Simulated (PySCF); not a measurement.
# Spin–spin coupling calculation of C4H3F2 (charge +1)

C4H3F2, charge +1, computed with PBE0/ANO-RCC-VDZP indirect spin-spin coupling, non-relativistic, gas phase (PySCF 2.14.0).

The geometry comes from this level: GFN2-xTB. Figures and captions count atoms from 1; the log counts them from 0 in places.

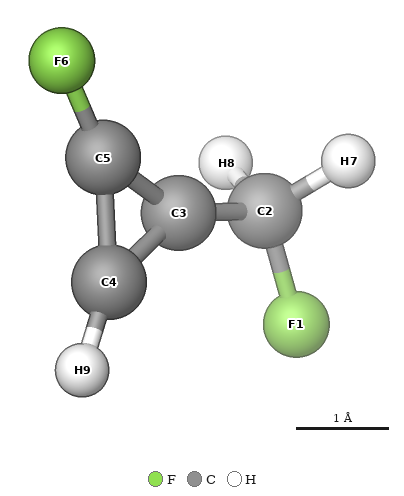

Fig. 1: The structure as given in the input (ball-and-stick view, seen at a tilt; atoms are numbered from 1 in the order of the input). Bond lengths as drawn: C–C 1.37 to 1.44 Å, C–F 1.26 to 1.35 Å and C–H 1.07 to 1.11 Å.

Input:
```
{"job": {"kind": "j", "xc": "PBE0", "basis": "ANO-RCC-VDZP"}, "charge": 1, "multiplicity": 1}
F     -1.853608    -1.027158    -0.567999
C     -1.294647    -0.123220     0.261741
C      0.114935     0.035692     0.001169
C      1.237293    -0.331186    -0.758197
C      1.370986     0.597062     0.237165
F      2.077154     1.394091     0.909441
H     -1.825612     0.839841     0.137529
H     -1.464931    -0.453398     1.304430
H      1.651991    -0.925731    -1.550459
```

The first line tells a small driver script what to run in PySCF; the rest is the geometry in Å.

Launch command:
```bash
OMP_NUM_THREADS=1 python <driver script> task.json out
```

The program's output:
```
coarse grid: 8376 points
cycle   1  E = -353.1688243822  dE =  1.521e+00  |g| = 6.058e-01  |ddm| = 4.227e+00
cycle   2  E = -353.0879134277  dE =  8.091e-02  |g| = 9.324e-01  |ddm| = 1.234e+00
cycle   3  E = -353.2445699801  dE = -1.567e-01  |g| = 7.919e-02  |ddm| = 6.899e-01
cycle   4  E = -353.2454916718  dE = -9.217e-04  |g| = 3.282e-02  |ddm| = 7.851e-02
cycle   5  E = -353.2457005328  dE = -2.089e-04  |g| = 1.369e-02  |ddm| = 4.004e-02
cycle   6  E = -353.2457452629  dE = -4.473e-05  |g| = 1.971e-03  |ddm| = 1.387e-02
cycle   7  E = -353.2457462350  dE = -9.721e-07  |g| = 4.113e-04  |ddm| = 2.005e-03
final grid: 84160 points
cycle   8  E = -353.2452686933  dE = -2.533e-05  |g| = 4.279e-03  |ddm| = 2.722e-02
cycle   9  E = -353.2452683687  dE =  3.246e-07  |g| = 4.795e-03  |ddm| = 6.930e-03
cycle  10  E = -353.2452730590  dE = -4.690e-06  |g| = 1.010e-03  |ddm| = 3.790e-03
cycle  11  E = -353.2452732590  dE = -1.999e-07  |g| = 1.254e-04  |ddm| = 8.692e-04
cycle  12  E = -353.2452732615  dE = -2.493e-09  |g| = 6.602e-05  |ddm| = 1.449e-04
cycle  13  E = -353.2452732624  dE = -9.513e-10  |g| = 1.389e-05  |ddm| = 6.303e-05
```

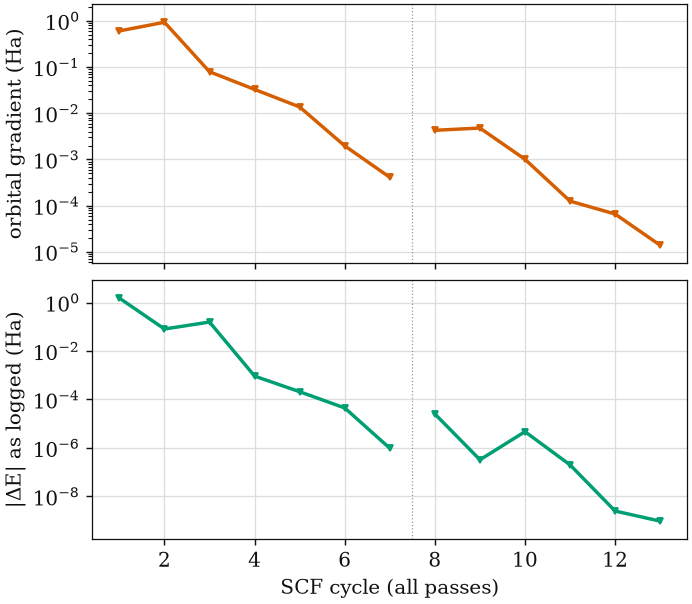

Fig. 2: Convergence of the self-consistent field: orbital gradient and size of the energy change against the SCF cycle. The dotted line marks the change from a coarse to the final integration grid. The first 7 cycles use a coarse grid, the final grid takes over at cycle 8, and the field converges after 13 cycles in all.

```
converged SCF energy = -353.2452732624

Indirect spin-spin couplings (Hz)
  i      j    bonds     total        FC       PSO       DSO        SD
  0 F    1 C    1   -120.210  -150.811    12.831     0.725    17.045
  0 F    2 C    2     34.600    42.922    -7.233     0.008    -1.098
  0 F    3 C    3      7.481     7.119     0.432    -0.075     0.004
  0 F    4 C    3     10.956    12.254    -1.206    -0.283     0.191
  0 F    5 F    4      9.816     7.457     0.587    -1.095     2.867
  0 F    6 H    2     56.464    49.994    11.369    -1.420    -3.478
  0 F    7 H    2     56.606    50.135    11.368    -1.422    -3.475
  0 F    8 H    4      3.038     2.529     0.844    -0.390     0.055
  1 C    2 C    1     97.981   100.681    -3.226     0.291     0.235
  1 C    3 C    2     -4.536    -3.698    -0.892    -0.066     0.120
  1 C    4 C    2     -5.861    -5.401    -0.549    -0.033     0.122
  1 C    5 F    3     -1.489    -0.220    -1.189    -0.201     0.121
  1 C    6 H    1    124.729   123.734    -0.021     0.988     0.028
  1 C    7 H    1    124.963   123.968    -0.021     0.988     0.028
  1 C    8 H    3      1.542     1.850     0.041    -0.329    -0.020
  2 C    3 C    1     90.181    96.848    -6.812     0.176    -0.031
  2 C    4 C    1    106.899   110.642    -3.926     0.267    -0.085
  2 C    5 F    2      0.495    17.320   -15.708    -0.445    -0.672
  2 C    6 H    2     -0.330    -0.358    -0.114    -0.030     0.172
  2 C    7 H    2     -0.309    -0.332    -0.116    -0.030     0.170
  2 C    8 H    2     -0.093     0.488    -0.195    -0.677     0.290
  3 C    4 C    1    143.348   147.024    -4.329     0.227     0.427
  3 C    5 F    2     -5.016    12.532   -18.116    -0.563     1.132
  3 C    6 H    3      5.795     5.942     0.184    -0.396     0.065
  3 C    7 H    3      5.861     6.011     0.184    -0.397     0.063
  3 C    8 H    1    279.629   279.619    -1.553     0.631     0.932
  4 C    5 F    1   -355.009  -266.099   -80.514     0.807    -9.204
  4 C    6 H    3      1.022     0.940     0.118    -0.120     0.083
  4 C    7 H    3      1.038     0.958     0.117    -0.119     0.083
  4 C    8 H    2     -0.236    -0.535     0.601    -0.661     0.359
  5 F    6 H    4      3.526     4.155    -0.020    -0.611     0.002
  5 F    7 H    4      3.533     4.165    -0.026    -0.607     0.001
  5 F    8 H    3     -3.755    -1.425    -1.569    -1.893     1.132
  6 H    7 H    2    -36.180   -36.293     1.693    -2.031     0.450
  6 H    8 H    4     -2.648    -2.209     1.131    -1.565    -0.005
  7 H    8 H    4     -2.633    -2.193     1.134    -1.569    -0.005
```

Results in brief:

| quantity | value |
| --- | --- |
| outcome | converged |
| total energy | −353.245273 hartree |
| HOMO | −15.41 eV |
| LUMO | −7.77 eV |
| hardware | 1 CPU thread, shared host |
| wall time | 15 s |
| peak memory | 0.56 GiB |

Settings chosen away from the usual ones: PBE0/ANO-RCC-VDZP.

Hardware used: one thread of Arm Neoverse V1. The machine was shared with other jobs.
